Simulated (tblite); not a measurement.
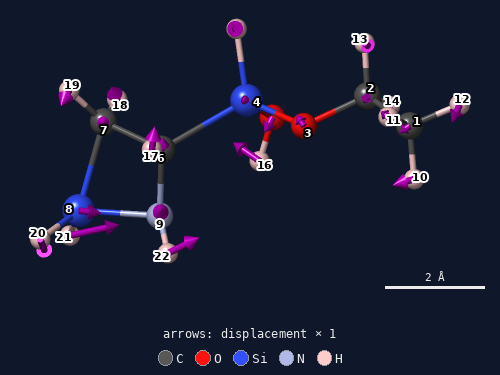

A relaxation of C$_{4}$H$_{13}$NO$_{2}$Si$_{2}$. The starting structure is drawn; purple arrows show the displacements, at their true length. The two geometries are superimposed by the best rigid fit.

Style: ball-and-stick. Shown from a free direction.

The calculation used tblite 0.8.0, GFN2-xTB geometry optimisation, gas phase. 

**What did the optimiser do to the structure, and how much energy did it gain?**

The atom that moves furthest after the best rigid fit is an H atom (1.04 Å). Largest moves by element: H 1.04 Å, N 0.72 Å, Si 0.47 Å, O 0.36 Å, C 0.33 Å. Some distances before and after: C–Si 2.021 → 1.896 Å, O–Si 1.661 → 1.613 Å, O–Si 1.679 → 1.634 Å, C–C 1.578 → 1.539 Å. Among the angles between lasting bonds that change: Si–N–H 111.2° → 136.8°, N–Si–H 109.4° → 120.3°, H–Si–H 119.8° → 109.8°. Among other motions, torsion angles change about O–Si by about 70°, C–C by about 30°, C–Si by about 25°. The energy falls by 18.3 kcal/mol in 180 geometry steps.

The GFN2-xTB geometry optimisation behind this (22 atoms in its input) took 4.1 s on one thread of Intel Xeon at 2.7 GHz, with a peak memory of 0.18 GiB. The host was shared, so the time is rough.
